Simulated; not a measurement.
## Nudged elastic band of CH$_{2}$Cl$_{2}$GeO (part 1 of 2)

- system: CH$_{2}$Cl$_{2}$GeO
- method: RKS PBE/def2-SVP

The run did not end well. It belongs to a series of runs on one base structure; here: band between the two ends.

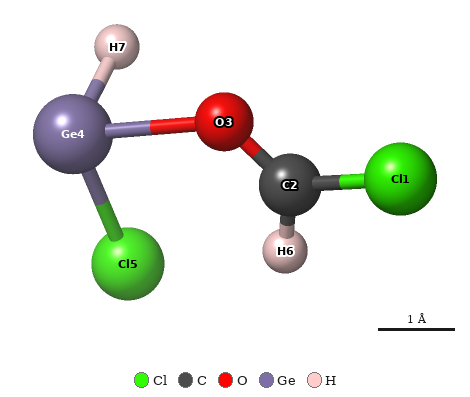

Fig. 1: The starting structure (ball-and-stick view, seen at a tilt; atoms are numbered from 1 in the order of the input). Sticks mark near contacts. Bond lengths as drawn: Cl–Ge 2.28 Å, C–Cl 1.73 Å, C–H 1.12 Å, C–O 1.22 Å, Ge–H 1.62 Å and Ge–O 2.24 Å.

## Outcome

| quantity | value |
| --- | --- |
| outcome | not converged |
| barrier, forward (band not converged) | 1.263 eV |
| barrier, backward | 0.769 eV |
| hardware | 2 threads of Arm Neoverse V1, 24 GiB of memory available, shared host |
| wall time | 9 min (CPU time 17 min) |
| peak memory | 0.15 GiB |

The run did not converge: “NEB band did not converge after 60 iterations: max|band force component| = 7.36e-1 eV/Å (threshold 3.0e-2); raise `neb.max_iterations` in a new run, which can start from the last band evaluated (`neb.initial_path`, with `crystal.atoms` and `neb.final_atoms` set to its first and last images), add images, or start from endpoints closer to local minima …” Its last values are not results.

## Input file
```yaml
crystal:
  periodic: [false, false, false]
  atoms:
    - { symbol: Cl, position_ang: [-1.843088, -2.250795, 0.027027] }
    - { symbol: C, position_ang: [-0.772012, -0.898975, -0.150074] }
    - { symbol: O, position_ang: [-0.673155, -0.037594, 0.706273] }
    - { symbol: Ge, position_ang: [0.508905, 1.848968, 0.443772] }
    - { symbol: Cl, position_ang: [1.493784, 1.024121, -1.435031] }
    - { symbol: H, position_ang: [-0.191743, -0.885405, -1.10268] }
    - { symbol: H, position_ang: [1.538409, 1.131681, 1.465015] }
basis:
  gaussian: { orbitals: def2-SVP }
hamiltonian:
  xc: pbe
neb:
  order_check: false
  images: 5
  f_tol: 0.03
  max_iterations: 60
  final_atoms:
    - { symbol: Cl, position_ang: [-1.72565619, -1.29631018, 1.24370866] }
    - { symbol: C, position_ang: [-0.61520007, -0.48645962, 0.20405232] }
    - { symbol: O, position_ang: [-0.44133713, -1.06084575, -0.93321513] }
    - { symbol: Ge, position_ang: [0.08444639, 1.38258408, 0.60001804] }
    - { symbol: Cl, position_ang: [1.36063865, 1.12745562, -1.36074469] }
    - { symbol: H, position_ang: [0.26168828, -0.45232433, -1.40787479] }
    - { symbol: H, position_ang: [1.13652007, 0.71790117, 1.60835759] }
  initial_path:
    images:
      - { positions_ang: [[-1.843088, -2.250795, 0.027027], [-0.772012, -0.898975, -0.150074], [-0.673155, -0.037594, 0.706273], [0.508905, 1.848968, 0.443772], [1.493784, 1.024121, -1.435031], [-0.191743, -0.885405, -1.10268], [1.538409, 1.131681, 1.465015]] }
      - { positions_ang: [[-1.87881027, -1.86608512, 0.30739557], [-0.78694656, -0.78413934, -0.21907182], [-0.31372063, -0.3389791, 0.45856286], [0.47369098, 1.52910873, 0.36728709], [1.48621451, 1.29792795, -1.40731023], [-0.18134505, -1.04034222, -1.10112304], [1.26201702, 1.1345101, 1.54856157]] }
      - { positions_ang: [[-1.91453254, -1.48137524, 0.58776414], [-0.80188112, -0.66930368, -0.28806964], [0.04571373, -0.6403642, 0.21085272], [0.43847697, 1.20924946, 0.29080219], [1.47864502, 1.57173489, -1.37958947], [-0.17094711, -1.19527944, -1.09956609], [0.98562505, 1.13733921, 1.63210815]] }
      - { positions_ang: [[-1.95025481, -1.09666536, 0.86813271], [-0.81681568, -0.55446802, -0.35706746], [0.4051481, -0.94174929, -0.03685743], [0.40326295, 0.88939019, 0.21431728], [1.47107553, 1.84554184, -1.3518687], [-0.16054916, -1.35021667, -1.09800913], [0.70923307, 1.14016831, 1.71565472]] }
      - { positions_ang: [[-1.8753886, -1.16321364, 0.99332469], [-0.74961048, -0.53179855, -0.17002753], [0.12298636, -0.98144811, -0.33564333], [0.29699076, 1.05378816, 0.3428842], [1.43426324, 1.60617977, -1.35482736], [-0.01980335, -1.05091922, -1.20129768], [0.85166207, 0.9994126, 1.67988901]] }
      - { positions_ang: [[-1.8005224, -1.22976191, 1.11851667], [-0.68240528, -0.50912909, 0.0170124], [-0.15917539, -1.02114693, -0.63442923], [0.19071858, 1.21818612, 0.47145112], [1.39745094, 1.36681769, -1.35778602], [0.12094246, -0.75162178, -1.30458623], [0.99409107, 0.85865689, 1.6441233]] }
      - { positions_ang: [[-1.72565619, -1.29631018, 1.24370866], [-0.61520007, -0.48645962, 0.20405232], [-0.44133713, -1.06084575, -0.93321513], [0.08444639, 1.38258408, 0.60001804], [1.36063865, 1.12745562, -1.36074469], [0.26168828, -0.45232433, -1.40787479], [1.13652007, 0.71790117, 1.60835759]] }
```

Launch command:
```bash
dft run input.yaml --threads 2 --pin off --max-ram 3072MiB --backend cpu --events-out ev --progress --plain --runs-dir out
```

## Log
```
Engine: dft, aarch64-unknown-linux-gnu
Functional definition: PBE
  parameter kappa = 0.804
  parameter beta = 0.06672455060314922
  exchange = pbe_x(kappa = kappa, mu = beta*pi^2/3)
  correlation = pbe_c(beta = beta)
1158 factors; their error is unknown
mean field evaluation 1: about -84636.9515 eV, gradient 4.6e1 eV
mean field evaluation 2: about -84610.2505 eV, gradient 1.2e2 eV
mean field evaluation 4: about -84640.9745 eV, gradient 1.0e1 eV
mean field evaluation 8: about -84641.2436 eV, gradient 7.9e-2 eV
mean field evaluation 16: about -84641.1719 eV, gradient 3.6e-5 eV
mean field -84641.17189880 eV, -3110.5056954338 hartree, gradient 3.6e-5 eV, S^2 0.000000; 0 other end points of the search recorded, 0 dependent functions left out
the calculation of the forces begins
reference -84641.17193064 eV, -3110.5056966040 hartree; 41, 41 occupied and 65, 65 virtual orbitals, 1158 factors
1158 factors; their error is unknown
mean field evaluation 32: about -84640.6780 eV, gradient 1.8e-4 eV
mean field -84640.67802304 eV, -3110.4875458345 hartree, gradient 6.0e-5 eV, S^2 0.000000; 0 other end points of the search recorded, 0 dependent functions left out
[... from here on the field's lines of each further geometry are left out, up to the last ...]
NEB iter   1: max|band force component| = 4.314e1 eV/Å  barrier→ = 11.5670 eV  barrier← = 11.0731 eV  Δτ_max = 0.2000 Å  (270 SCF iters)
NEB iter   2: max|band force component| = 5.581e0 eV/Å  barrier→ = 3.7638 eV  barrier← = 3.2699 eV  Δτ_max = 0.1996 Å  (195 SCF iters)
NEB iter   3: max|band force component| = 3.548e0 eV/Å  barrier→ = 2.9300 eV  barrier← = 2.4362 eV  Δτ_max = 0.2000 Å  (180 SCF iters)
NEB iter   4: max|band force component| = 2.243e0 eV/Å  barrier→ = 2.5463 eV  barrier← = 2.0525 eV  Δτ_max = 0.1998 Å  (184 SCF iters)
NEB iter   5: max|band force component| = 2.318e0 eV/Å  barrier→ = 2.8408 eV  barrier← = 2.3469 eV  Δτ_max = 0.0965 Å  (178 SCF iters)
NEB iter   6: max|band force component| = 2.443e0 eV/Å  barrier→ = 2.6004 eV  barrier← = 2.1065 eV  Δτ_max = 0.0488 Å  (158 SCF iters)
NEB iter   7: max|band force component| = 2.122e0 eV/Å  barrier→ = 2.5690 eV  barrier← = 2.0752 eV  Δτ_max = 0.0484 Å  (155 SCF iters)
NEB iter   8: max|band force component| = 1.908e0 eV/Å  barrier→ = 2.4999 eV  barrier← = 2.0060 eV  Δτ_max = 0.0486 Å  (157 SCF iters)
NEB iter   9: max|band force component| = 1.209e0 eV/Å  barrier→ = 2.4756 eV  barrier← = 1.9817 eV  Δτ_max = 0.0958 Å  (159 SCF iters)
NEB iter  10: max|band force component| = 1.269e0 eV/Å  barrier→ = 2.3219 eV  barrier← = 1.8280 eV  Δτ_max = 0.0483 Å  (166 SCF iters)
NEB iter  11: max|band force component| = 9.075e-1 eV/Å  barrier→ = 2.2638 eV  barrier← = 1.7699 eV  Δτ_max = 0.0482 Å  (153 SCF iters)
NEB iter  12: max|band force component| = 7.332e-1 eV/Å  barrier→ = 2.1836 eV  barrier← = 1.6898 eV  Δτ_max = 0.0965 Å  (156 SCF iters)
NEB iter  13: max|band force component| = 5.403e-1 eV/Å  barrier→ = 2.0225 eV  barrier← = 1.5286 eV  Δτ_max = 0.0971 Å  (160 SCF iters)
NEB iter  14: max|band force component| = 7.751e-1 eV/Å  barrier→ = 1.8797 eV  barrier← = 1.3859 eV  CI = image 4  Δτ_max = 0.0904 Å  (162 SCF iters)
NEB iter  15: max|band force component| = 2.110e0 eV/Å  barrier→ = 2.1135 eV  barrier← = 1.6196 eV  CI = image 4  Δτ_max = 0.0482 Å  (153 SCF iters)
NEB iter  16: max|band force component| = 2.354e0 eV/Å  barrier→ = 2.2679 eV  barrier← = 1.7740 eV  CI = image 4  Δτ_max = 0.0968 Å  (153 SCF iters)
NEB iter  17: max|band force component| = 2.368e0 eV/Å  barrier→ = 2.3675 eV  barrier← = 1.8737 eV  CI = image 4  Δτ_max = 0.1931 Å  (161 SCF iters)
NEB iter  18: max|band force component| = 2.079e0 eV/Å  barrier→ = 2.4447 eV  barrier← = 1.9508 eV  CI = image 4  Δτ_max = 0.2000 Å  (174 SCF iters)
NEB iter  19: max|band force component| = 1.991e0 eV/Å  barrier→ = 2.4657 eV  barrier← = 1.9719 eV  CI = image 4  Δτ_max = 0.2000 Å  (170 SCF iters)
NEB iter  20: max|band force component| = 1.919e0 eV/Å  barrier→ = 2.4656 eV  barrier← = 1.9718 eV  CI = image 4  Δτ_max = 0.2000 Å  (178 SCF iters)
NEB iter  21: max|band force component| = 1.642e0 eV/Å  barrier→ = 2.4743 eV  barrier← = 1.9804 eV  CI = image 4  Δτ_max = 0.2000 Å  (177 SCF iters)
NEB iter  22: max|band force component| = 3.144e0 eV/Å  barrier→ = 2.5287 eV  barrier← = 2.0348 eV  CI = image 4  Δτ_max = 0.1012 Å  (169 SCF iters)
NEB iter  23: max|band force component| = 1.818e0 eV/Å  barrier→ = 2.6339 eV  barrier← = 2.1400 eV  CI = image 4  Δτ_max = 0.1003 Å  (161 SCF iters)
NEB iter  24: max|band force component| = 1.680e0 eV/Å  barrier→ = 2.7273 eV  barrier← = 2.2334 eV  CI = image 4  Δτ_max = 0.0500 Å  (157 SCF iters)
NEB iter  25: max|band force component| = 7.517e-1 eV/Å  barrier→ = 2.7601 eV  barrier← = 2.2663 eV  CI = image 4  Δτ_max = 0.0502 Å  (151 SCF iters)
NEB iter  26: max|band force component| = 7.441e-1 eV/Å  barrier→ = 2.7484 eV  barrier← = 2.2545 eV  CI = image 4  Δτ_max = 0.0250 Å  (153 SCF iters)
NEB iter  27: max|band force component| = 8.486e-1 eV/Å  barrier→ = 2.7363 eV  barrier← = 2.2424 eV  CI = image 4  Δτ_max = 0.0125 Å  (152 SCF iters)
NEB iter  28: max|band force component| = 6.115e-1 eV/Å  barrier→ = 2.7284 eV  barrier← = 2.2345 eV  CI = image 4  Δτ_max = 0.0125 Å  (152 SCF iters)
NEB iter  29: max|band force component| = 5.502e-1 eV/Å  barrier→ = 2.7190 eV  barrier← = 2.2251 eV  CI = image 4  Δτ_max = 0.0250 Å  (152 SCF iters)
NEB iter  30: max|band force component| = 4.101e-1 eV/Å  barrier→ = 2.7019 eV  barrier← = 2.2080 eV  CI = image 4  Δτ_max = 0.0499 Å  (152 SCF iters)
NEB iter  31: max|band force component| = 4.536e-1 eV/Å  barrier→ = 2.6793 eV  barrier← = 2.1854 eV  CI = image 4  Δτ_max = 0.0250 Å  (152 SCF iters)
NEB iter  32: max|band force component| = 3.177e-1 eV/Å  barrier→ = 2.6715 eV  barrier← = 2.1776 eV  CI = image 4  Δτ_max = 0.0250 Å  (152 SCF iters)
NEB iter  33: max|band force component| = 4.550e-1 eV/Å  barrier→ = 2.6645 eV  barrier← = 2.1706 eV  CI = image 4  Δτ_max = 0.0125 Å  (153 SCF iters)
NEB iter  34: max|band force component| = 3.573e-1 eV/Å  barrier→ = 2.6609 eV  barrier← = 2.1670 eV  CI = image 4  Δτ_max = 0.0250 Å  (148 SCF iters)
NEB iter  35: max|band force component| = 3.821e-1 eV/Å  barrier→ = 2.6533 eV  barrier← = 2.1594 eV  CI = image 4  Δτ_max = 0.0251 Å  (152 SCF iters)
NEB iter  36: max|band force component| = 4.012e-1 eV/Å  barrier→ = 2.6452 eV  barrier← = 2.1514 eV  CI = image 4  Δτ_max = 0.0251 Å  (144 SCF iters)
NEB iter  37: max|band force component| = 4.207e-1 eV/Å  barrier→ = 2.6367 eV  barrier← = 2.1428 eV  CI = image 4  Δτ_max = 0.0251 Å  (142 SCF iters)
NEB iter  38: max|band force component| = 5.691e-1 eV/Å  barrier→ = 2.6276 eV  barrier← = 2.1337 eV  CI = image 4  Δτ_max = 0.0125 Å  (142 SCF iters)
NEB iter  39: max|band force component| = 4.676e-1 eV/Å  barrier→ = 2.6230 eV  barrier← = 2.1292 eV  CI = image 4  Δτ_max = 0.0251 Å  (145 SCF iters)
NEB iter  40: max|band force component| = 6.978e-1 eV/Å  barrier→ = 2.6136 eV  barrier← = 2.1197 eV  CI = image 4  Δτ_max = 0.0125 Å  (145 SCF iters)
NEB iter  41: max|band force component| = 5.238e-1 eV/Å  barrier→ = 2.6085 eV  barrier← = 2.1147 eV  CI = image 4  Δτ_max = 0.0251 Å  (136 SCF iters)
NEB iter  42: max|band force component| = 5.662e-1 eV/Å  barrier→ = 2.5976 eV  barrier← = 2.1037 eV  CI = image 4  Δτ_max = 0.0500 Å  (144 SCF iters)
NEB iter  43: max|band force component| = 6.459e-1 eV/Å  barrier→ = 2.5758 eV  barrier← = 2.0819 eV  CI = image 4  Δτ_max = 0.1002 Å  (145 SCF iters)
NEB iter  44: max|band force component| = 7.723e-1 eV/Å  barrier→ = 2.5440 eV  barrier← = 2.0502 eV  CI = image 4  Δτ_max = 0.0999 Å  (144 SCF iters)
NEB iter  45: max|band force component| = 1.140e0 eV/Å  barrier→ = 2.4781 eV  barrier← = 1.9842 eV  CI = image 4  Δτ_max = 0.1002 Å  (143 SCF iters)
NEB iter  46: max|band force component| = 1.651e0 eV/Å  barrier→ = 2.3727 eV  barrier← = 1.8788 eV  CI = image 4  Δτ_max = 0.1015 Å  (160 SCF iters)
NEB iter  47: max|band force component| = 2.239e0 eV/Å  barrier→ = 2.2073 eV  barrier← = 1.7134 eV  CI = image 4  Δτ_max = 0.0999 Å  (154 SCF iters)
NEB iter  48: max|band force component| = 2.391e0 eV/Å  barrier→ = 2.0569 eV  barrier← = 1.5631 eV  CI = image 4  Δτ_max = 0.0997 Å  (147 SCF iters)
NEB iter  49: max|band force component| = 2.059e0 eV/Å  barrier→ = 1.8048 eV  barrier← = 1.3110 eV  CI = image 4  Δτ_max = 0.1983 Å  (145 SCF iters)
NEB iter  50: max|band force component| = 1.548e0 eV/Å  barrier→ = 1.5488 eV  barrier← = 1.0550 eV  CI = image 4  Δτ_max = 0.2000 Å  (156 SCF iters)
NEB iter  51: max|band force component| = 1.316e0 eV/Å  barrier→ = 1.3066 eV  barrier← = 0.8127 eV  CI = image 4  Δτ_max = 0.2000 Å  (150 SCF iters)
NEB iter  52: max|band force component| = 2.508e0 eV/Å  barrier→ = 1.2252 eV  barrier← = 0.7313 eV  CI = image 5  Δτ_max = 0.1011 Å  (166 SCF iters)
NEB iter  53: max|band force component| = 1.934e0 eV/Å  barrier→ = 1.2556 eV  barrier← = 0.7617 eV  CI = image 5  Δτ_max = 0.1009 Å  (155 SCF iters)
NEB iter  54: max|band force component| = 1.924e0 eV/Å  barrier→ = 1.2685 eV  barrier← = 0.7746 eV  CI = image 5  Δτ_max = 0.0998 Å  (161 SCF iters)
NEB iter  55: max|band force component| = 1.725e0 eV/Å  barrier→ = 1.2669 eV  barrier← = 0.7730 eV  CI = image 5  Δτ_max = 0.0503 Å  (152 SCF iters)
NEB iter  56: max|band force component| = 1.190e0 eV/Å  barrier→ = 1.2642 eV  barrier← = 0.7704 eV  CI = image 5  Δτ_max = 0.0500 Å  (150 SCF iters)
NEB iter  57: max|band force component| = 7.367e-1 eV/Å  barrier→ = 1.2638 eV  barrier← = 0.7699 eV  CI = image 5  Δτ_max = 0.0500 Å  (149 SCF iters)
NEB iter  58: max|band force component| = 4.341e-1 eV/Å  barrier→ = 1.2636 eV  barrier← = 0.7697 eV  CI = image 5  Δτ_max = 0.0501 Å  (154 SCF iters)
```
